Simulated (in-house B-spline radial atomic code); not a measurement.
Pu⁸⁺ (Z = 94, 86 electrons) in the configuration [Xe] 4f14 5d10 5f3 6s2 6p3 (open shells shared over both j by 2j + 1). The calculation used an in-house B-spline radial code at this level: Dirac-Hartree-Fock, average of configuration, Fermi nucleus, basis-set limit.

```
Z = 94
electrons = 86.0
configuration = [Xe] 4f14 5d10 5f3 6s2 6p3
hamiltonian = dirac
method = hf
spin_polarised = False
nucleus = fermi
rms_radius = 5.8948
mass_number = 244
atomic_mass = 244.064204401
speed_of_light = 137.035999084
```

Wanted: the large and small radial components of the 6p3/2 spinor.

The spinor has κ = −2: the large component has l = 1 and 4 radial nodes (r = 0.0606, 0.170, 0.387 and 0.866 bohr), the small one has l = 2. The small component carries 0.027 % of the norm; ⟨r⟩ = 1.58 bohr and the eigenvalue is −118.9 eV.

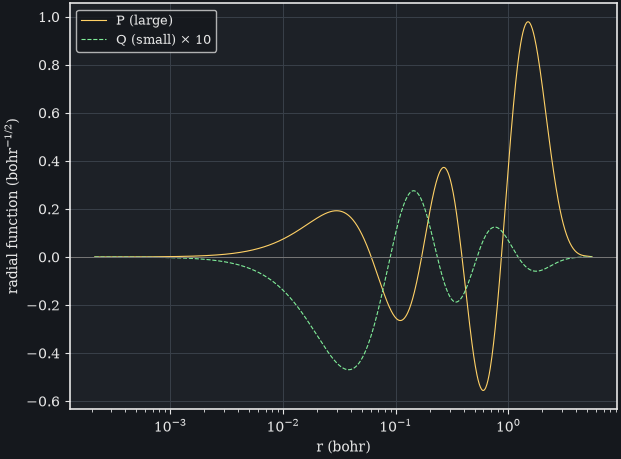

Time and hardware: a run of the calculation behind this took 2 s (wall time) on one thread (processor not recorded).
